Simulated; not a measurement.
**MgO (magnesium oxide) at 5 levels**

Aim: a comparison of 5 runs (B2PLYP/STO-3G, UPBE/STO-3G, revPBE/STO-3G, wB97M-V/STO-3G, CCSD(T)/STO-3G) of MgO (magnesium oxide). 

Program for the calculation: unnamed code.

45 further runs of the same task are left out: 4 that didn't finish, 41 set aside as unsound or not needed.

## 1. Starting point

MgO has 2 atoms, charge 0, and is taken as a singlet. SMILES: `[O]=[Mg]`. The Mg2–O1 distance was set to 2.463 Å, away from the relaxed value.

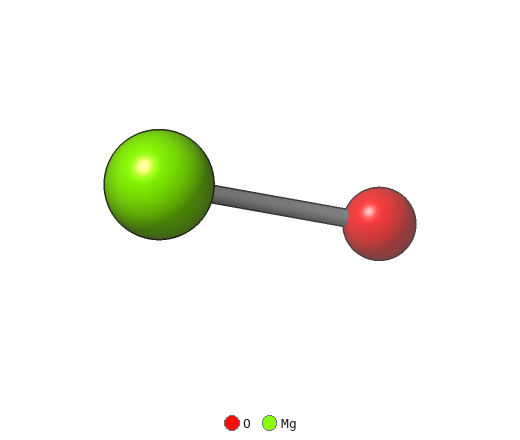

The structure, seen from a chosen angle (oxygen red, magnesium green).

## 2. A single-point energy at B2PLYP/STO-3G (run 1)

job.yaml reads:

```yaml
crystal:
  periodic: [false, false, false]
  atoms:
    - {symbol: O, position_ang: [0.000000, 0.000000, -0.821030]}
    - {symbol: Mg, position_ang: [0.000000, 0.000000, 1.641970]}
basis:
  gaussian: {orbitals: STO-3G}
hamiltonian: {xc: {name: B2PLYP}}
correlation: {frozen_orbitals: {Mg: 1, O: 1}}
accuracy: high
```

On the command line:

```bash
$ dft run job.yaml --threads 1 --pin off --max-ram 2610MiB --events-out events.jsonl --progress --plain --runs-dir runs
```

Log:

```text
Warning: RAYON_NUM_THREADS=1 ignored (pool sized by the plan → 1); use --threads N
Functional definition: B2PLYP
  name "B2PLYP"
  parameter a = 0.53
  parameter c = 0.27
  exchange = (1 - a)*b88_x + a*exact_x
  correlation = (1 - c)*lyp_c + c*(mp2_os + mp2_ss)
218 factors; integrals over basis functions are off by at most 3.9e-8 eV
mean field evaluation 1: about -7358.8765 eV, gradient 4.1e1 eV
mean field evaluation 2: about -7358.8754 eV, gradient 4.1e1 eV
mean field evaluation 4: about -7240.5770 eV, gradient 1.6e2 eV
mean field evaluation 8: about -7355.2453 eV, gradient 3.6e1 eV
mean field evaluation 16: about -7380.3558 eV, gradient 1.7e0 eV
mean field evaluation 32: about -7380.7602 eV, gradient 3.7e-1 eV
mean field evaluation 64: about -7379.8329 eV, gradient 1.9e0 eV
mean field -7380.76410732 eV, -271.2380780824 hartree, gradient 5.6e-9 eV, S^2 0.000000; 4 other end points of the search recorded, 0 dependent functions left out; unrestricted orbitals would lower it
2 core orbitals not correlated: weight in the atoms' cores, before any rotation towards them, 1.000 or more for the frozen orbitals, at most 0.000 for the correlated occupied ones
reference -7380.76412097 eV, -271.2380785841 hartree; 8, 8 occupied and 4, 4 virtual orbitals, 218 factors
second order -2.52135444 eV of doubles, -0.00000000 eV of singles
Total energy: -7381.44488667 eV, -271.2630962621 hartree
```

Run time: 0.5 s. Hardware: 1 thread of AMD EPYC 9R45 (Zen 5), shared host.

## 3. A single-point energy at UPBE/STO-3G (run 2)

molecule.yaml reads:

```yaml
crystal:
  periodic: [false, false, false]
  atoms:
    - {symbol: O, position_ang: [0.000000, 0.000000, -0.821030]}
    - {symbol: Mg, position_ang: [0.000000, 0.000000, 1.641970]}
basis:
  gaussian:
    orbitals: STO-3G
magnetization:
  spin_polarized: true
  initial_magnetization: 0
hamiltonian:
  xc: {name: PBE}
accuracy: high
```

On the command line:

```bash
$ dft run molecule.yaml --threads 1 --pin off --max-ram 2610MiB --events-out events.jsonl --progress --plain --runs-dir runs
```

Log:

```text
Warning: RAYON_NUM_THREADS=1 ignored (pool sized by the plan → 1); use --threads N
Functional definition: PBE
  name "PBE"
  parameter kappa = 0.804
  parameter beta = 0.06672455060314922
  exchange = pbe_x(kappa = kappa, mu = beta*pi^2/3)
  correlation = pbe_c(beta = beta)
218 factors; integrals over basis functions are off by at most 3.9e-8 eV
mean field evaluation 1: about -7356.1025 eV, gradient 3.1e1 eV
mean field evaluation 2: about -6939.7945 eV, gradient 1.3e2 eV
mean field evaluation 4: about -7375.9134 eV, gradient 1.5e1 eV
mean field evaluation 8: about -7376.0239 eV, gradient 1.4e1 eV
mean field evaluation 16: about -7381.1838 eV, gradient 2.4e-2 eV
mean field evaluation 32: about -7382.7164 eV, gradient 4.4e-9 eV
mean field evaluation 64: about -7382.7164 eV, gradient 1.2e-8 eV
mean field evaluation 96: about -7382.7162 eV, gradient 1.5e-1 eV
mean field evaluation 128: about -7382.5348 eV, gradient 3.4e-1 eV
mean field evaluation 160: about -7382.7055 eV, gradient 5.9e-1 eV
mean field -7382.71644796 eV, -271.3098252775 hartree, gradient 6.1e-9 eV, S^2 1.003605; 12 other end points of the search recorded, 0 dependent functions left out
reference -7382.71644937 eV, -271.3098253295 hartree; 10, 10 occupied and 4, 4 virtual orbitals, 218 factors
Total energy: -7382.71644937 eV, -271.3098253295 hartree
```

Wall time 2.4 s (1 thread of AMD EPYC 9R45 (Zen 5), shared host).

Runs 3 to 4 aren't shown in full; the table further down has their settings and results.

## 4. A single-point energy at CCSD(T)/STO-3G (run 5)

job.yaml reads:

```yaml
crystal:
  periodic: [false, false, false]
  atoms:
    - symbol: O
      position_ang: [0.000000, 0.000000, -0.821030]
    - symbol: Mg
      position_ang: [0.000000, 0.000000, 1.641970]
basis:
  gaussian:
    orbitals: STO-3G
correlation:
  method: ccsd_t
  frozen_orbitals: {Mg: 1, O: 1}
magnetization:
  spin_polarized: false
accuracy: high
scf:
  omitted_lower_state_checks: [cluster_reference, increment]
```

On the command line:

```bash
$ dft run job.yaml --threads 1 --pin off --max-ram 2610MiB --events-out events.jsonl --progress --plain --runs-dir runs
```

Log:

```text
Warning: RAYON_NUM_THREADS=1 ignored (pool sized by the plan → 1); use --threads N
[... 14 lines left out ...]
2 core orbitals not correlated: weight in the atoms' cores, before any rotation towards them, 1.000 or more for the frozen orbitals, at most 0.000 for the correlated occupied ones
[... 35 lines left out ...]
Total energy: -7368.68686760 eV, -270.7942477088 hartree
Checks for a lower state left out: cluster_reference, increment
```

Run time: 0.12 s. Hardware: 1 thread of AMD EPYC 9R45 (Zen 5), shared host.

## 5. Overview of the runs

```tsv
run	level	frozen core orbitals	energy (Eh)	wall time
1	B2PLYP/STO-3G	2	-271.263096	0.5 s
2	UPBE/STO-3G	–	-271.309825	2.4 s
3	revPBE/STO-3G	–	-271.404472	0.8 s
4	wB97M-V/STO-3G	–	-271.488260	2.9 s
5	CCSD(T)/STO-3G	2	-270.794248	0.12 s
```

## 6. Summary of results

| quantity | value |
| --- | --- |
| run 5: total energy | -270.79425 Eh |
| run 5: correlation energy (2 core orbitals frozen) | -87.5 mEh |
| run 5: (T) correction | -1.78 mEh |
| run 5: T1 diagnostic | 0.014 |

What this shows: Totals of different functionals can't be ranked against each other. In runs 1, 5 the log says that unrestricted orbitals would lower the reference, so the values rest on an unstable closed-shell determinant (other closed-shell runs at this shape may share the fault). In runs 1, 2, 3, 4, 5 the basis is minimal, so the values are rough. Spin contamination of the reference: run 2 ⟨S²⟩ = 1.00. Where it is this large, the reference is a mixture of spin states, and values that rest on it are in doubt. All runs together took 6.7 s, the longest 2.9 s.
